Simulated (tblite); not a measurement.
## C₅H₁₀O₂: geometry relaxation

C₅H₁₀O₂, SMILES CCCCC(=O)O, computed with GFN2-xTB geometry optimisation, gas phase (tblite 0.8.0).

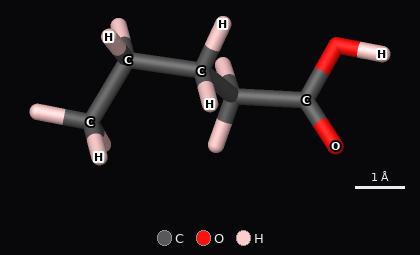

The structure as given in the input (stick view, seen at a tilt).

## Summary

- outcome: converged
- total energy: −651.7605 eV
- hardware: 1 CPU thread, shared host
- peak memory: 0.18 GiB

## The input
```
{"job": {"xc": "GFN2-xTB", "basis": "xTB", "kind": "relax"}, "charge": 0, "multiplicity": 1}
C     -2.300900    -0.121200    -0.122300
C     -1.325300     0.700600     0.688100
C      0.069900     0.044600     0.807700
C      0.785300    -0.041200    -0.541200
C      2.175400    -0.581200    -0.328200
O      2.501500    -1.754000    -0.330300
O      3.082400     0.396600    -0.126100
H     -2.393100    -1.132000     0.273900
H     -2.004200    -0.178800    -1.170600
H     -3.304100     0.345800    -0.080800
H     -1.727900     0.819000     1.707700
H     -1.233100     1.696900     0.268900
H      0.661700     0.639800     1.513600
H     -0.027200    -0.951300     1.246700
H      0.266400    -0.713600    -1.222900
H      0.840500     0.928800    -1.015000
H      3.925600    -0.086900     0.008900
```

The first line tells a small driver script what to run in tblite; the rest is the geometry in Å.

Launch command:
```bash
OMP_NUM_THREADS=1 python <driver script> task.json out
```

## The program's output
```
step      E/eV     max force
  0    -651.69262    1.259
  1    -651.72470    1.198
  2    -651.73571    0.455
  3    -651.74183    0.267
  4    -651.75014    0.220
  5    -651.75446    0.212
  6    -651.75679    0.118
  7    -651.75783    0.071
  8    -651.75835    0.066
  9    -651.75869    0.057
 10    -651.75900    0.048
 11    -651.75927    0.045
 12    -651.75948    0.045
 13    -651.75966    0.040
 14    -651.75966    0.040
 15    -651.75974    0.032
 16    -651.75988    0.056
 17    -651.75992    0.034
 18    -651.75997    0.029
 19    -651.76007    0.017
 20    -651.76010    0.016
 21    -651.76020    0.028
 22    -651.76024    0.022
 23    -651.76027    0.015
 24    -651.76029    0.014
 25    -651.76033    0.018
 26    -651.76036    0.017
 27    -651.76038    0.009
 28    -651.76039    0.007
 29    -651.76039    0.009
 30    -651.76040    0.010
 31    -651.76042    0.006
 32    -651.76042    0.008
 33    -651.76043    0.008
 34    -651.76044    0.009
 35    -651.76045    0.010
 36    -651.76046    0.008
 37    -651.76047    0.005
 38    -651.76047    0.004
 39    -651.76047    0.005
 40    -651.76048    0.005
 41    -651.76048    0.005
 42    -651.76049    0.006
 43    -651.76049    0.008
 44    -651.76050    0.009
 45    -651.76051    0.009
 46    -651.76052    0.007
 47    -651.76053    0.006
 48    -651.76053    0.005
 49    -651.76054    0.004
 50    -651.76054    0.004
 51    -651.76054    0.005
 52    -651.76055    0.006
 53    -651.76055    0.004
```

## Trajectory as extended XYZ (Å, eV, eV/Å), 6 of the 12 frames kept, from step=0 to step=53
```
17
Properties=species:S:1:pos:R:3:forces:R:3 step=0 energy=-651.69262
C    -2.3009   -0.1212   -0.1223   -0.7280   0.0790  -0.2460
C    -1.3253    0.7006    0.6881    0.3430  -0.2760   0.6470
C     0.0699    0.0446    0.8077   -0.4410   0.3330   0.2260
C     0.7853   -0.0412   -0.5412    0.1620  -0.4040  -0.0430
C     2.1754   -0.5812   -0.3282    0.2680  -0.6270  -0.1640
O     2.5015   -1.7540   -0.3303   -0.4110   1.1890   0.0530
O     3.0824    0.3966   -0.1261    0.1820  -0.9700   0.0380
H    -2.3931   -1.1320    0.2739    0.0680   0.0680  -0.0320
H    -2.0042   -0.1788   -1.1706   -0.0410  -0.0120   0.1390
H    -3.3041    0.3458   -0.0808    0.4890  -0.2410  -0.0670
H    -1.7279    0.8190    1.7077    0.1330  -0.0480  -0.2350
H    -1.2331    1.6969    0.2689    0.0950   0.1430  -0.1490
H     0.6617    0.6398    1.5136    0.0320  -0.0060  -0.2060
H    -0.0272   -0.9513    1.2467   -0.0500  -0.0120  -0.1470
H     0.2664   -0.7136   -1.2229   -0.1060  -0.1400   0.1200
H     0.8405    0.9288   -1.0150    0.1080   0.3550   0.0510
H     3.9256   -0.0869    0.0089   -0.1030   0.5680   0.0150
17
Properties=species:S:1:pos:R:3:forces:R:3 step=9 energy=-651.75869
C    -2.3110   -0.1216   -0.1234    0.0230  -0.0010   0.0050
C    -1.3203    0.6955    0.6989   -0.0080   0.0020  -0.0260
C     0.0618    0.0502    0.8075   -0.0050  -0.0010   0.0140
C     0.7862   -0.0437   -0.5433   -0.0310   0.0150   0.0100
C     2.1712   -0.5951   -0.3352   -0.0280  -0.0420  -0.0270
O     2.4600   -1.7617   -0.3325    0.0170   0.0090   0.0210
O     3.0819    0.3664   -0.1267   -0.0430  -0.0100  -0.0040
H    -2.3898   -1.1329    0.2704    0.0020   0.0150  -0.0070
H    -2.0053   -0.1786   -1.1651    0.0020  -0.0010   0.0120
H    -3.2958    0.3391   -0.0871    0.0090  -0.0120   0.0040
H    -1.7189    0.8158    1.7095    0.0210   0.0060  -0.0170
H    -1.2194    1.6916    0.2617   -0.0040  -0.0070   0.0040
H     0.6722    0.6466    1.4890    0.0100  -0.0090   0.0180
H    -0.0371   -0.9528    1.2271    0.0170  -0.0010   0.0050
H     0.2485   -0.7256   -1.2012   -0.0020   0.0300  -0.0210
H     0.8529    0.9469   -0.9933    0.0160  -0.0120  -0.0030
H     3.9558   -0.0281    0.0218    0.0020   0.0190   0.0120
17
Properties=species:S:1:pos:R:3:forces:R:3 step=19 energy=-651.76007
C    -2.3074   -0.1223   -0.1228   -0.0010  -0.0020  -0.0020
C    -1.3181    0.6957    0.6982    0.0090   0.0020   0.0000
C     0.0629    0.0492    0.8079    0.0030  -0.0050   0.0040
C     0.7826   -0.0446   -0.5453    0.0090   0.0000   0.0030
C     2.1655   -0.6008   -0.3376    0.0050  -0.0090   0.0140
O     2.4591   -1.7658   -0.3266   -0.0080  -0.0040   0.0010
O     3.0711    0.3660   -0.1291   -0.0070   0.0020  -0.0060
H    -2.3854   -1.1332    0.2703    0.0030  -0.0050   0.0050
H    -2.0031   -0.1792   -1.1643    0.0080   0.0010  -0.0040
H    -3.2925    0.3367   -0.0862   -0.0060  -0.0030   0.0050
H    -1.7153    0.8191    1.7084    0.0040   0.0030  -0.0040
H    -1.2166    1.6905    0.2592    0.0020   0.0060  -0.0030
H     0.6752    0.6430    1.4905    0.0060  -0.0010  -0.0050
H    -0.0344   -0.9537    1.2280   -0.0010  -0.0080  -0.0030
H     0.2400   -0.7169   -1.2085   -0.0030   0.0140  -0.0050
H     0.8609    0.9470   -0.9905   -0.0070   0.0030  -0.0050
H     3.9484   -0.0188    0.0268   -0.0160   0.0050   0.0050
17
Properties=species:S:1:pos:R:3:forces:R:3 step=33 energy=-651.76043
C    -2.3046   -0.1239   -0.1208    0.0020   0.0020   0.0000
C    -1.3151    0.6970    0.6974    0.0010   0.0010   0.0010
C     0.0639    0.0472    0.8056    0.0000   0.0020   0.0000
C     0.7806   -0.0424   -0.5491    0.0000   0.0000  -0.0010
C     2.1609   -0.6020   -0.3371    0.0020  -0.0020  -0.0040
O     2.4512   -1.7675   -0.3180    0.0050   0.0040   0.0040
O     3.0655    0.3661   -0.1313    0.0000  -0.0010   0.0020
H    -2.3769   -1.1352    0.2730   -0.0040   0.0040   0.0000
H    -2.0010   -0.1798   -1.1628   -0.0010  -0.0010   0.0000
H    -3.2914    0.3315   -0.0827    0.0000  -0.0060   0.0050
H    -1.7106    0.8244    1.7076   -0.0020  -0.0010   0.0000
H    -1.2121    1.6905    0.2554   -0.0010   0.0000  -0.0020
H     0.6798    0.6372    1.4882   -0.0010   0.0000   0.0020
H    -0.0349   -0.9573    1.2221   -0.0010   0.0020  -0.0040
H     0.2354   -0.7092   -1.2154    0.0020   0.0010  -0.0040
H     0.8607    0.9509   -0.9904    0.0000   0.0010  -0.0010
H     3.9416   -0.0156    0.0365   -0.0020  -0.0060   0.0000
17
Properties=species:S:1:pos:R:3:forces:R:3 step=43 energy=-651.76049
C    -2.3056   -0.1248   -0.1189    0.0030   0.0030   0.0010
C    -1.3152    0.6980    0.6961    0.0020  -0.0010   0.0040
C     0.0639    0.0479    0.8028   -0.0030  -0.0010   0.0040
C     0.7818   -0.0402   -0.5515   -0.0010   0.0010   0.0020
C     2.1612   -0.6010   -0.3364    0.0030  -0.0050  -0.0050
O     2.4501   -1.7669   -0.3141   -0.0030   0.0040   0.0000
O     3.0674    0.3653   -0.1300    0.0010  -0.0010   0.0010
H    -2.3750   -1.1362    0.2755    0.0000   0.0040  -0.0010
H    -2.0045   -0.1803   -1.1616   -0.0050  -0.0030  -0.0020
H    -3.2936    0.3278   -0.0776    0.0010  -0.0010   0.0010
H    -1.7091    0.8259    1.7069    0.0000   0.0000   0.0010
H    -1.2133    1.6914    0.2535   -0.0020  -0.0060  -0.0030
H     0.6798    0.6352    1.4880   -0.0020   0.0030  -0.0050
H    -0.0358   -0.9576    1.2165   -0.0010  -0.0020   0.0000
H     0.2374   -0.7061   -1.2194    0.0010   0.0000  -0.0010
H     0.8622    0.9534   -0.9919    0.0070   0.0030   0.0000
H     3.9415   -0.0199    0.0403    0.0000   0.0020   0.0000
17
Properties=species:S:1:pos:R:3:forces:R:3 step=53 energy=-651.76055
C    -2.3081   -0.1266   -0.1168    0.0010   0.0010   0.0010
C    -1.3157    0.6978    0.6943    0.0010   0.0000   0.0010
C     0.0639    0.0486    0.8001   -0.0020   0.0000   0.0030
C     0.7843   -0.0372   -0.5530   -0.0010   0.0010   0.0000
C     2.1618   -0.6016   -0.3356    0.0020  -0.0020  -0.0020
O     2.4478   -1.7682   -0.3119    0.0000   0.0020   0.0000
O     3.0695    0.3632   -0.1284    0.0020  -0.0010   0.0010
H    -2.3747   -1.1378    0.2783    0.0000   0.0000  -0.0010
H    -2.0121   -0.1819   -1.1610   -0.0010  -0.0020   0.0010
H    -3.2965    0.3248   -0.0706    0.0000   0.0000  -0.0020
H    -1.7073    0.8274    1.7058    0.0000   0.0010  -0.0020
H    -1.2152    1.6900    0.2491   -0.0010  -0.0010  -0.0010
H     0.6786    0.6360    1.4861   -0.0010  -0.0010   0.0000
H    -0.0357   -0.9575    1.2123    0.0020  -0.0010   0.0020
H     0.2402   -0.6998   -1.2244   -0.0030   0.0000   0.0000
H     0.8694    0.9574   -0.9902    0.0000   0.0030  -0.0010
H     3.9428   -0.0227    0.0441    0.0000  -0.0020   0.0000
```

Cost: the GFN2-xTB geometry optimisation behind this (17 atoms in its input) took 0.41 s (wall time) on one thread of Intel Xeon Platinum 8259CL. The machine was shared, so the time is rough.
